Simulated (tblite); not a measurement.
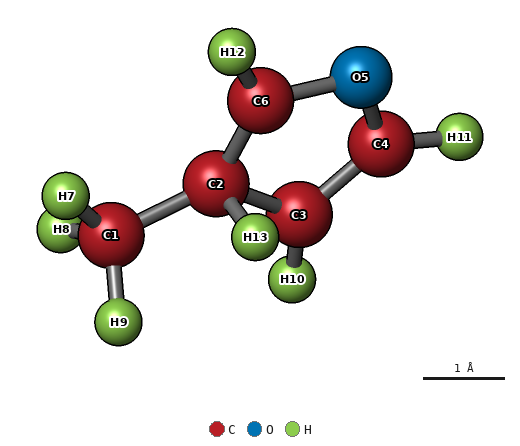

*The starting structure (ball-and-stick view, seen at a tilt; atoms are numbered from 1 in the order of the input).*

Bond lengths as drawn: C–C 1.35 to 1.47 Å, C–H 1.08 to 1.12 Å and C–O 1.33 to 1.36 Å.

**C$_{5}$H$_{7}$O (charge +1): geometry relaxation (part 1 of 4)**

C$_{5}$H$_{7}$O, charge +1, computed with GFN2-xTB geometry optimisation, gas phase (tblite 0.8.0).

## Input
```
{"job": {"kind": "relax", "xc": "GFN2-xTB", "basis": "xTB"}, "charge": 1, "multiplicity": 1}
C     -1.738800    -0.102400    -0.032900
C     -0.284100     0.077100    -0.019100
C      0.738500    -0.966900    -0.131000
C      1.926500    -0.322300    -0.061500
O      1.760000     0.982400     0.154200
C      0.423500     1.222500     0.160600
H     -2.266700     0.872100     0.101400
H     -2.079300    -0.509700    -0.983200
H     -2.090300    -0.785800     0.764300
H      0.539900    -2.026300    -0.278500
H      2.948600    -0.696400    -0.091900
H      0.124100     2.252400     0.312500
H     -0.241600    -0.039500     1.073900
```

The first line tells a small driver script what to run in tblite; the rest is the geometry in Å.

Run on 1 CPU thread, shared host.

Run as:
```bash
OMP_NUM_THREADS=1 python <driver script> task.json out
```

## What the program printed
```
step      E/eV     max force
  0    -484.77993    4.935
  1    -485.10438    1.627
  2    -485.19080    1.084
  3    -485.28881    0.854
  4    -485.33709    0.618
  5    -485.37005    0.584
  6    -485.40199    0.553
  7    -485.43275    0.573
  8    -485.46189    0.516
  9    -485.48227    0.457
 10    -485.49807    0.380
 11    -485.51622    0.347
 12    -485.53558    0.438
 13    -485.55265    0.420
 14    -485.56812    0.475
 15    -485.58275    0.399
 16    -485.59857    0.350
 17    -485.61558    0.342
 18    -485.63280    0.352
 19    -485.64753    0.344
 20    -485.65737    0.243
 21    -485.66377    0.194
 22    -485.66893    0.166
 23    -485.67283    0.144
 24    -485.67539    0.118
 25    -485.67713    0.189
 26    -485.67894    0.140
 27    -485.68089    0.119
 28    -485.68254    0.084
 29    -485.68361    0.100
 30    -485.68441    0.072
 31    -485.68483    0.052
 32    -485.68510    0.049
 33    -485.68543    0.052
 34    -485.68601    0.095
 35    -485.68688    0.102
 36    -485.68794    0.086
 37    -485.68912    0.091
 38    -485.69070    0.118
 39    -485.69268    0.122
 40    -485.69468    0.114
 41    -485.69615    0.086
 42    -485.69713    0.084
 43    -485.69792    0.080
 44    -485.69871    0.088
 45    -485.69933    0.062
 46    -485.69993    0.054
 47    -485.70042    0.041
 48    -485.70066    0.034
 49    -485.70087    0.024
 50    -485.70095    0.023
 51    -485.70101    0.022
 52    -485.70107    0.022
 53    -485.70113    0.020
 54    -485.70120    0.022
 55    -485.70126    0.021
 56    -485.70131    0.019
 57    -485.70136    0.022
 58    -485.70141    0.021
 59    -485.70146    0.018
 60    -485.70151    0.017
 61    -485.70155    0.015
 62    -485.70157    0.012
 63    -485.70159    0.010
```

## Trajectory as extended XYZ (Å, eV, eV/Å), 61 of the 64 frames kept, from step=0 to step=63
```
13
Properties=species:S:1:pos:R:3:forces:R:3 step=0 energy=-484.77993
C    -1.7388   -0.1024   -0.0329   -2.3630   0.3350  -0.4770
C    -0.2841    0.0771   -0.0191   -0.7390  -2.4550   0.7000
C     0.7385   -0.9669   -0.1310    0.3140  -1.0100  -0.8990
C     1.9265   -0.3223   -0.0615    0.6220  -0.5620   0.2020
O     1.7600    0.9824    0.1542   -2.1780   0.5000  -0.2750
C     0.4235    1.2225    0.1606    3.7500   3.2080   0.0490
H    -2.2667    0.8721    0.1014    0.4010  -0.7010  -0.0720
H    -2.0793   -0.5097   -0.9832   -0.0640  -0.0730  -0.0420
H    -2.0903   -0.7858    0.7643    0.1300   0.2790  -0.5250
H     0.5399   -2.0263   -0.2785    0.1750   0.4970   0.0160
H     2.9486   -0.6964   -0.0919   -0.4080   0.1360  -0.0140
H     0.1241    2.2524    0.3125    0.0100  -0.1220  -0.0900
H    -0.2416   -0.0395    1.0739    0.3520  -0.0320   1.4250
13
Properties=species:S:1:pos:R:3:forces:R:3 step=1 energy=-485.10438
C    -1.7725   -0.0977   -0.0397   -0.7550  -0.2080  -0.3750
C    -0.2946    0.0420   -0.0091    0.5850   0.5190   1.4270
C     0.7430   -0.9814   -0.1438    0.4930   0.1460  -0.6510
C     1.9354   -0.3303   -0.0586   -0.5900  -0.1400   0.0740
O     1.7289    0.9895    0.1503    0.5640   0.1310  -0.2200
C     0.4771    1.2684    0.1613   -0.0920  -1.1210  -0.6230
H    -2.2609    0.8621    0.1004   -0.0170  -0.0100  -0.0080
H    -2.0802   -0.5108   -0.9838   -0.3250  -0.1620  -0.3880
H    -2.0885   -0.7818    0.7568   -0.1820   0.1200  -0.3350
H     0.5424   -2.0192   -0.2782    0.1020  -0.2520  -0.0990
H     2.9428   -0.6944   -0.0921    0.0910   0.0450   0.0030
H     0.1242    2.2506    0.3112   -0.1480   0.8300   0.0910
H    -0.2366   -0.0400    1.0943    0.2760   0.1030   1.1040
13
Properties=species:S:1:pos:R:3:forces:R:3 step=2 energy=-485.19080
C    -1.7887   -0.0997   -0.0461    0.1650  -0.1350  -0.2050
C    -0.2884    0.0431    0.0122   -0.0970   0.1570   1.0330
C     0.7506   -0.9818   -0.1549   -0.0500  -0.0520  -0.4450
C     1.9288   -0.3336   -0.0571    0.2320  -0.0340  -0.0120
O     1.7314    0.9925    0.1466    0.6660  -0.0180  -0.2540
C     0.4849    1.2608    0.1529   -0.5260   0.0200  -0.3220
H    -2.2602    0.8603    0.1001   -0.1510   0.1440  -0.0170
H    -2.0848   -0.5132   -0.9892   -0.3060  -0.1710  -0.4700
H    -2.0907   -0.7795    0.7509   -0.2940   0.0020  -0.2250
H     0.5442   -2.0215   -0.2796    0.1230  -0.1910  -0.1120
H     2.9431   -0.6935   -0.0921   -0.0530   0.0780  -0.0040
H     0.1222    2.2617    0.3122    0.1030   0.1310  -0.0320
H    -0.2320   -0.0387    1.1129    0.1880   0.0680   1.0650
13
Properties=species:S:1:pos:R:3:forces:R:3 step=3 energy=-485.28881
C    -1.8030   -0.1042   -0.0577    0.7220   0.0520  -0.0340
C    -0.2872    0.0431    0.0584   -0.3350  -0.2460   0.2870
C     0.7563   -0.9856   -0.1777   -0.2870   0.2240   0.1240
C     1.9305   -0.3384   -0.0557    0.1740   0.1020  -0.1860
O     1.7461    0.9957    0.1363   -0.2560  -0.0540  -0.2970
C     0.4857    1.2615    0.1375    0.0820   0.4320   0.0880
H    -2.2626    0.8610    0.0993   -0.1840   0.0940  -0.0870
H    -2.0968   -0.5198   -1.0060   -0.1040  -0.0450  -0.2920
H    -2.0998   -0.7769    0.7391   -0.4170  -0.1390  -0.1220
H     0.5493   -2.0273   -0.2836    0.1120  -0.1690  -0.1460
H     2.9411   -0.6904   -0.0923    0.1520  -0.0270  -0.0480
H     0.1232    2.2743    0.3121    0.2450  -0.2470  -0.1330
H    -0.2225   -0.0358    1.1591    0.0950   0.0220   0.8480
13
Properties=species:S:1:pos:R:3:forces:R:3 step=4 energy=-485.33709
C    -1.8026   -0.1060   -0.0662    0.5390   0.0650   0.0530
C    -0.2897    0.0390    0.0932   -0.1470  -0.1480   0.0460
C     0.7569   -0.9825   -0.1897   -0.4330  -0.0820   0.4330
C     1.9306   -0.3400   -0.0582    0.2540   0.1050  -0.3000
O     1.7477    0.9974    0.1244   -0.2230  -0.0110  -0.2770
C     0.4921    1.2656    0.1288   -0.1650   0.3410   0.3080
H    -2.2669    0.8621    0.0970   -0.0990  -0.0510  -0.1490
H    -2.1059   -0.5244   -1.0212    0.1250   0.1140  -0.0190
H    -2.1129   -0.7775    0.7289   -0.4060  -0.1240  -0.1660
H     0.5545   -2.0342   -0.2888    0.1410   0.1130  -0.1310
H     2.9437   -0.6893   -0.0933    0.1020  -0.0200  -0.0820
H     0.1274    2.2803    0.3099    0.2880  -0.3270  -0.1680
H    -0.2144   -0.0336    1.2038    0.0240   0.0260   0.4510
13
Properties=species:S:1:pos:R:3:forces:R:3 step=5 energy=-485.37005
C    -1.7962   -0.1065   -0.0712    0.1800   0.0260   0.1420
C    -0.2908    0.0362    0.1184   -0.0600  -0.0880   0.0260
C     0.7508   -0.9825   -0.1898   -0.0350   0.0480   0.5810
C     1.9330   -0.3394   -0.0653   -0.0940  -0.0050  -0.3340
O     1.7462    0.9989    0.1117   -0.1820   0.0020  -0.2420
C     0.4920    1.2694    0.1281   -0.1030   0.0240   0.3460
H    -2.2709    0.8612    0.0927   -0.0070  -0.1380  -0.1750
H    -2.1091   -0.5250   -1.0306    0.3030   0.2050   0.1370
H    -2.1286   -0.7796    0.7186   -0.3260  -0.0670  -0.2250
H     0.5605   -2.0361   -0.2945    0.0920   0.1260  -0.1070
H     2.9474   -0.6889   -0.0955    0.0510  -0.0030  -0.1200
H     0.1346    2.2807    0.3058    0.2080  -0.1630  -0.1360
H    -0.2085   -0.0314    1.2405   -0.0280   0.0350   0.1050
13
Properties=species:S:1:pos:R:3:forces:R:3 step=6 energy=-485.40199
C    -1.7865   -0.1068   -0.0726   -0.2810  -0.0410   0.1530
C    -0.2932    0.0324    0.1431    0.0880   0.0410   0.1380
C     0.7462   -0.9799   -0.1775    0.0680  -0.1760   0.4890
C     1.9316   -0.3393   -0.0790   -0.0010   0.0210  -0.2420
O     1.7419    1.0001    0.0948   -0.1120   0.0380  -0.1800
C     0.4892    1.2716    0.1342    0.0280  -0.3780   0.2600
H    -2.2747    0.8576    0.0850    0.0770  -0.1510  -0.1580
H    -2.1056   -0.5212   -1.0367    0.4520   0.2430   0.2060
H    -2.1501   -0.7829    0.7041   -0.2170  -0.0260  -0.2260
H     0.5678   -2.0360   -0.3021    0.0500   0.2050  -0.0360
H     2.9520   -0.6886   -0.1002   -0.1320   0.0530  -0.1710
H     0.1455    2.2786    0.2993    0.0600   0.1270  -0.0600
H    -0.2038   -0.0286    1.2765   -0.0820   0.0440  -0.1740
13
Properties=species:S:1:pos:R:3:forces:R:3 step=7 energy=-485.43275
C    -1.7802   -0.1077   -0.0708   -0.5050  -0.0660   0.1540
C    -0.2950    0.0290    0.1696    0.1380   0.0090   0.2170
C     0.7408   -0.9819   -0.1559    0.4370   0.0030   0.3190
C     1.9331   -0.3377   -0.0970   -0.3520  -0.0500  -0.0950
O     1.7351    1.0017    0.0745    0.1310  -0.0060  -0.1140
C     0.4870    1.2676    0.1456    0.0020  -0.3850   0.1280
H    -2.2775    0.8520    0.0744    0.0990  -0.0610  -0.0980
H    -2.0932   -0.5129   -1.0392    0.5210   0.2000   0.1280
H    -2.1758   -0.7872    0.6860   -0.1260  -0.0310  -0.1450
H     0.5760   -2.0319   -0.3102   -0.0290   0.0620   0.0410
H     2.9534   -0.6871   -0.1084   -0.1370   0.0600  -0.2320
H     0.1576    2.2781    0.2916   -0.0440   0.2350  -0.0020
H    -0.2009   -0.0250    1.3087   -0.1350   0.0300  -0.3010
13
Properties=species:S:1:pos:R:3:forces:R:3 step=8 energy=-485.46189
C    -1.7794   -0.1093   -0.0655   -0.4190  -0.0760   0.1290
C    -0.2965    0.0238    0.1976    0.1340   0.0290   0.2190
C     0.7423   -0.9830   -0.1278    0.2440  -0.1400   0.0450
C     1.9291   -0.3368   -0.1165   -0.0800   0.0070   0.0870
O     1.7311    1.0024    0.0523    0.0640   0.0260  -0.0210
C     0.4833    1.2619    0.1604    0.1510  -0.3110  -0.0480
H    -2.2791    0.8463    0.0623    0.0650   0.0940  -0.0070
H    -2.0709   -0.5011   -1.0401    0.5040   0.1010  -0.0430
H    -2.2041   -0.7929    0.6664   -0.0780  -0.0720  -0.0120
H     0.5834   -2.0272   -0.3174   -0.0660   0.0030   0.1450
H     2.9526   -0.6847   -0.1211   -0.2120   0.0780  -0.2930
H     0.1697    2.2789    0.2835   -0.1280   0.2610   0.0530
H    -0.2012   -0.0212    1.3348   -0.1790  -0.0010  -0.2530
13
Properties=species:S:1:pos:R:3:forces:R:3 step=9 energy=-485.48227
C    -1.7836   -0.1114   -0.0586   -0.1230  -0.0150   0.0580
C    -0.2965    0.0198    0.2184    0.0610  -0.0310   0.1100
C     0.7455   -0.9875   -0.1065    0.1480   0.0110  -0.1070
C     1.9276   -0.3353   -0.1285   -0.1290  -0.0120   0.1740
O     1.7279    1.0032    0.0368    0.1250   0.0020   0.0330
C     0.4837    1.2549    0.1708    0.0310   0.0520  -0.1470
H    -2.2792    0.8447    0.0539    0.0200   0.1760   0.0630
H    -2.0452   -0.4909   -1.0413    0.4260   0.0160  -0.1650
H    -2.2254   -0.7987    0.6534   -0.0770  -0.1160   0.0940
H     0.5872   -2.0234   -0.3192   -0.0880  -0.1430   0.1970
H     2.9476   -0.6816   -0.1358   -0.0890   0.0410  -0.3200
H     0.1762    2.2822    0.2787   -0.1140   0.0570   0.0680
H    -0.2054   -0.0189    1.3468   -0.1920  -0.0370  -0.0570
13
Properties=species:S:1:pos:R:3:forces:R:3 step=10 energy=-485.49807
C    -1.7885   -0.1129   -0.0522    0.1330   0.0220  -0.0140
C    -0.2956    0.0159    0.2346   -0.0140   0.0030  -0.0250
C     0.7501   -0.9906   -0.0921   -0.1410  -0.0210  -0.1780
C     1.9241   -0.3345   -0.1341    0.0780   0.0230   0.1720
O     1.7278    1.0038    0.0262    0.0070   0.0230   0.0770
C     0.4841    1.2520    0.1761    0.0240   0.1890  -0.1890
H    -2.2788    0.8467    0.0488    0.0050   0.1580   0.1010
H    -2.0174   -0.4828   -1.0451    0.3320  -0.0240  -0.1840
H    -2.2426   -0.8054    0.6458   -0.0550  -0.0930   0.1010
H     0.5883   -2.0232   -0.3166   -0.0740  -0.1650   0.2380
H     2.9425   -0.6786   -0.1531   -0.0120   0.0120  -0.3200
H     0.1790    2.2847    0.2763   -0.1000  -0.0640   0.0740
H    -0.2126   -0.0180    1.3540   -0.1820  -0.0620   0.1480
13
Properties=species:S:1:pos:R:3:forces:R:3 step=12 energy=-485.53558
C    -1.7941   -0.1156   -0.0404    0.3920   0.0620  -0.1860
C    -0.2929    0.0103    0.2722   -0.1160   0.0900  -0.1160
C     0.7527   -0.9981   -0.0692   -0.3200   0.0640  -0.1250
C     1.9181   -0.3326   -0.1380    0.1390  -0.0440   0.0010
O     1.7269    1.0071    0.0062   -0.1440  -0.0130   0.0860
C     0.4859    1.2518    0.1765   -0.1130   0.2120  -0.0530
H    -2.2757    0.8574    0.0435    0.0520  -0.1070   0.1040
H    -1.9304   -0.4641   -1.0623    0.0480  -0.0180   0.0240
H    -2.2846   -0.8238    0.6302    0.1480   0.1400  -0.1280
H     0.5862   -2.0328   -0.2935   -0.0320  -0.0770   0.2890
H     2.9314   -0.6713   -0.2156    0.1170  -0.0400  -0.2460
H     0.1781    2.2885    0.2760   -0.0630  -0.1990   0.0530
H    -0.2411   -0.0198    1.3833   -0.1100  -0.0690   0.2970
13
Properties=species:S:1:pos:R:3:forces:R:3 step=13 energy=-485.55265
C    -1.7904   -0.1156   -0.0401    0.3240   0.0710  -0.1800
C    -0.2927    0.0112    0.2861   -0.0900   0.0830  -0.0050
C     0.7488   -0.9992   -0.0653   -0.1910   0.0720  -0.0230
C     1.9163   -0.3334   -0.1371    0.0540  -0.0780  -0.1120
O     1.7246    1.0084    0.0013   -0.1410  -0.0430   0.0410
C     0.4847    1.2546    0.1728   -0.1180   0.0520   0.0840
H    -2.2724    0.8606    0.0450    0.0760  -0.2100   0.0590
H    -1.8892   -0.4569   -1.0700   -0.0890  -0.0060   0.0830
H    -2.2975   -0.8283    0.6216    0.2540   0.2260  -0.2470
H     0.5833   -2.0402   -0.2741   -0.0200   0.0340   0.2820
H     2.9288   -0.6688   -0.2507    0.0630  -0.0290  -0.1760
H     0.1738    2.2875    0.2786   -0.0630  -0.1270   0.0370
H    -0.2576   -0.0228    1.4009   -0.0570  -0.0460   0.1580
13
Properties=species:S:1:pos:R:3:forces:R:3 step=14 energy=-485.56812
C    -1.7816   -0.1142   -0.0435    0.1480   0.0590  -0.1170
C    -0.2937    0.0139    0.2979    0.0030   0.0330   0.1130
C     0.7428   -0.9983   -0.0639   -0.0070   0.0330   0.0890
C     1.9149   -0.3358   -0.1377   -0.0550  -0.0660  -0.1940
O     1.7206    1.0085   -0.0014   -0.0990  -0.0540  -0.0150
C     0.4817    1.2573    0.1705   -0.0500  -0.1210   0.1970
H    -2.2680    0.8596    0.0478    0.0760  -0.2050   0.0000
H    -1.8577   -0.4516   -1.0754   -0.1700   0.0020   0.0510
H    -2.3022   -0.8274    0.6100    0.3050   0.2220  -0.2890
H     0.5801   -2.0462   -0.2520   -0.0250   0.1290   0.2530
H     2.9277   -0.6674   -0.2832   -0.0450  -0.0040  -0.1050
H     0.1683    2.2849    0.2819   -0.0740  -0.0070   0.0280
H    -0.2724   -0.0262    1.4179   -0.0080  -0.0200  -0.0120
13
Properties=species:S:1:pos:R:3:forces:R:3 step=15 energy=-485.58275
C    -1.7697   -0.1118   -0.0488   -0.0480   0.0240  -0.0810
C    -0.2948    0.0161    0.3135    0.1170  -0.0320   0.1690
C     0.7367   -0.9970   -0.0592    0.1760   0.0000   0.1710
C     1.9126   -0.3389   -0.1436   -0.1630  -0.0240  -0.2170
O     1.7148    1.0077   -0.0061   -0.0250  -0.0440  -0.0670
C     0.4780    1.2579    0.1732    0.0400  -0.2090   0.2530
H    -2.2632    0.8548    0.0494    0.0540  -0.0980  -0.0510
H    -1.8316   -0.4464   -1.0805   -0.1900   0.0130  -0.0120
H    -2.3029   -0.8231    0.5926    0.2950   0.1250  -0.2370
H     0.5773   -2.0490   -0.2276   -0.0470   0.1470   0.2170
H     2.9259   -0.6660   -0.3154   -0.1490   0.0170  -0.0510
H     0.1630    2.2821    0.2847   -0.0830   0.0850   0.0340
H    -0.2857   -0.0294    1.4368    0.0240  -0.0040  -0.1300
13
Properties=species:S:1:pos:R:3:forces:R:3 step=16 energy=-485.59857
C    -1.7558   -0.1088   -0.0556   -0.1790  -0.0090  -0.0760
C    -0.2944    0.0164    0.3370    0.1850  -0.0800   0.1510
C     0.7321   -0.9962   -0.0472    0.2810  -0.0290   0.2070
C     1.9080   -0.3420   -0.1566   -0.1930   0.0390  -0.1850
O     1.7071    1.0062   -0.0157    0.0500  -0.0040  -0.1070
C     0.4743    1.2562    0.1828    0.1270  -0.1980   0.2450
H    -2.2575    0.8480    0.0487    0.0210   0.0670  -0.0900
H    -1.8030   -0.4389   -1.0876   -0.1730   0.0290  -0.0820
H    -2.3027   -0.8177    0.5670    0.2310  -0.0440  -0.1130
H     0.5743   -2.0492   -0.1973   -0.0730   0.0840   0.1810
H     2.9208   -0.6638   -0.3542   -0.2330   0.0290  -0.0130
H     0.1575    2.2796    0.2874   -0.0800   0.1190   0.0530
H    -0.3001   -0.0327    1.4601    0.0370  -0.0030  -0.1700
13
Properties=species:S:1:pos:R:3:forces:R:3 step=17 energy=-485.61558
C    -1.7416   -0.1057   -0.0640   -0.1870  -0.0230  -0.0770
C    -0.2916    0.0143    0.3692    0.1640  -0.0880   0.0640
C     0.7304   -0.9969   -0.0257    0.2860  -0.0370   0.1830
C     1.9005   -0.3442   -0.1767   -0.1550   0.0950  -0.1090
O     1.6984    1.0048   -0.0316    0.0840   0.0510  -0.1280
C     0.4719    1.2524    0.1999    0.1800  -0.0820   0.1670
H    -2.2508    0.8423    0.0449   -0.0010   0.2150  -0.1160
H    -1.7675   -0.4278   -1.0979   -0.1420   0.0500  -0.1290
H    -2.3031   -0.8147    0.5339    0.1450  -0.2210   0.0220
H     0.5701   -2.0482   -0.1588   -0.0840  -0.0350   0.1520
H     2.9099   -0.6603   -0.4027   -0.2620   0.0220   0.0080
H     0.1512    2.2776    0.2906   -0.0540   0.0710   0.0830
H    -0.3174   -0.0365    1.4877    0.0270  -0.0180  -0.1210
13
Properties=species:S:1:pos:R:3:forces:R:3 step=18 energy=-485.63280
C    -1.7279   -0.1026   -0.0740   -0.1000  -0.0140  -0.0580
C    -0.2862    0.0103    0.4062    0.0820  -0.0490  -0.0430
C     0.7326   -0.9991    0.0035    0.1830  -0.0410   0.1140
C     1.8903   -0.3444   -0.2013   -0.0660   0.1140  -0.0230
O     1.6896    1.0045   -0.0525    0.0590   0.0960  -0.1300
C     0.4721    1.2480    0.2224    0.1680   0.0690   0.0380
H    -2.2429    0.8405    0.0381    0.0070   0.2670  -0.1310
H    -1.7247   -0.4128   -1.1120   -0.1210   0.0790  -0.1250
H    -2.3029   -0.8168    0.4969    0.0800  -0.3270   0.1020
H     0.5636   -2.0486   -0.1109   -0.0580  -0.1330   0.1300
H     2.8922   -0.6558   -0.4609   -0.2330   0.0020   0.0190
H     0.1433    2.2755    0.2961   -0.0030  -0.0240   0.1220
H    -0.3386   -0.0416    1.5171    0.0020  -0.0400  -0.0170
13
Properties=species:S:1:pos:R:3:forces:R:3 step=19 energy=-485.64753
C    -1.7157   -0.0993   -0.0851    0.0080   0.0110  -0.0050
C    -0.2795    0.0066    0.4387   -0.0080   0.0090  -0.0890
C     0.7376   -1.0023    0.0333    0.0180  -0.0480   0.0350
C     1.8794   -0.3429   -0.2245    0.0170   0.0890   0.0440
O     1.6818    1.0059   -0.0735    0.0170   0.1060  -0.1240
C     0.4750    1.2451    0.2445    0.0780   0.1540  -0.0920
H    -2.2339    0.8437    0.0300    0.0400   0.2020  -0.1350
H    -1.6839   -0.3964   -1.1273   -0.1120   0.1070  -0.0870
H    -2.2980   -0.8245    0.4630    0.0500  -0.3240   0.1040
H     0.5550   -2.0517   -0.0583    0.0090  -0.1390   0.1060
H     2.8698   -0.6514   -0.5193   -0.1510  -0.0250   0.0240
H     0.1339    2.2722    0.3050    0.0550  -0.0890   0.1550
H    -0.3612   -0.0480    1.5423   -0.0210  -0.0520   0.0640
```

Timing: the GFN2-xTB geometry optimisation behind this (13 atoms in its input) took 0.75 s on one thread of Arm Neoverse N1. The machine was shared with other jobs.
